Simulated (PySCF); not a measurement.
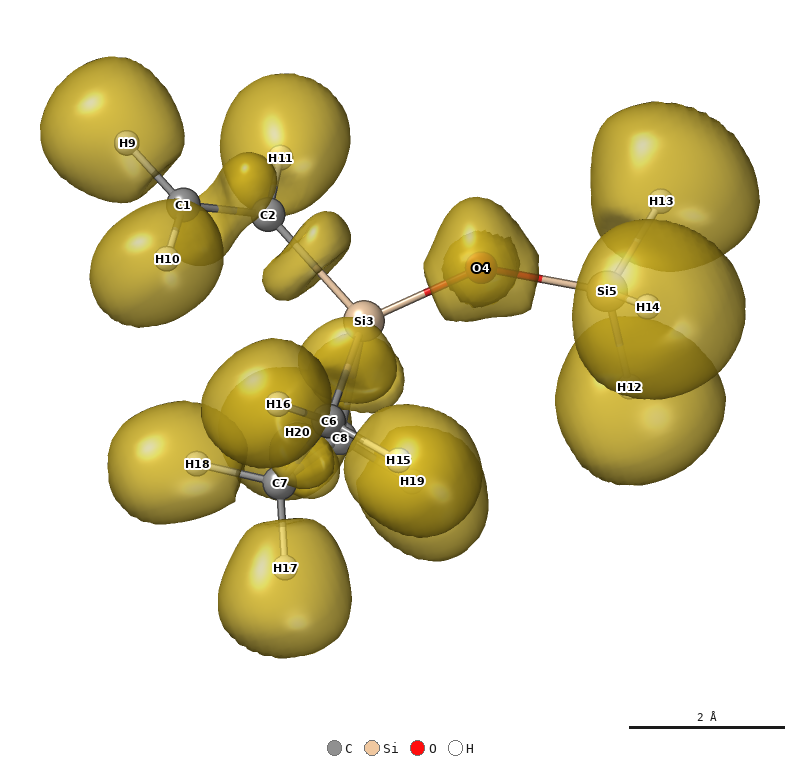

The picture shows: C₅H₁₂OSi₂ (SMILES C=C[Si]1(O[SiH3])CCC1). Isosurface of the ELF at 0.8 (yellow), seen across its widest extent. Only the valence region is drawn (cores and ρ < 0.01 e/Å³ removed).

Geometry: PBE0-D3(BJ)/def2-SVP.

The calculation used PySCF 2.14.0, B3LYP/def2-SVPD, SCF density, gas phase.

```yaml
atoms:
  - { symbol: C, position_ang: [-1.4989, 2.5543, -0.3059] }
  - { symbol: C, position_ang: [-0.5297, 1.8655, -0.9198] }
  - { symbol: Si, position_ang: [0.1377, 0.2446, -0.2925] }
  - { symbol: O, position_ang: [1.7975, 0.3370, -0.3378] }
  - { symbol: Si, position_ang: [3.2073, -0.5129, -0.1625] }
  - { symbol: C, position_ang: [-0.7393, -0.4260, 1.2356] }
  - { symbol: C, position_ang: [-1.6259, -1.2295, 0.2430] }
  - { symbol: C, position_ang: [-0.7023, -1.2888, -1.0061] }
  - { symbol: H, position_ang: [-1.8964, 3.4912, -0.7121] }
  - { symbol: H, position_ang: [-1.9409, 2.2149, 0.6381] }
  - { symbol: H, position_ang: [-0.1250, 2.2663, -1.8591] }
  - { symbol: H, position_ang: [3.0286, -1.9288, -0.6127] }
  - { symbol: H, position_ang: [4.2645, 0.1339, -0.9908] }
  - { symbol: H, position_ang: [3.6360, -0.5156, 1.2683] }
  - { symbol: H, position_ang: [-0.0741, -1.0998, 1.8010] }
  - { symbol: H, position_ang: [-1.2618, 0.2194, 1.9562] }
  - { symbol: H, position_ang: [-1.9524, -2.2140, 0.6162] }
  - { symbol: H, position_ang: [-2.5373, -0.6566, 0.0076] }
  - { symbol: H, position_ang: [-0.0370, -2.1673, -0.9620] }
  - { symbol: H, position_ang: [-1.2008, -1.2783, -1.9855] }
```

Describe the localisation domains.

The ELF exceeds this value in three regions between bonded C–C atoms (shared pairs), three regions between bonded C–Si atoms (shared pairs), twelve regions around hydrogen nuclei and one region wrapped around O (its lone pairs, merged into a ring or cap).

Values along some short contacts:
C–C (1.34 Å): the ELF peaks at about 0.95 between the atoms; a short, multiple covalent bond. Si–O (1.66 Å): the ELF peaks at about 0.85 between the atoms: a shared but strongly polarised pair.

Time and hardware: the TDDFT B3LYP/def2-SVPD run behind this (20 atoms in its input) took 7.3 min of wall time on one thread of Arm Neoverse V2, with a peak memory of 1.1 GiB. The host was shared, so the time is rough.
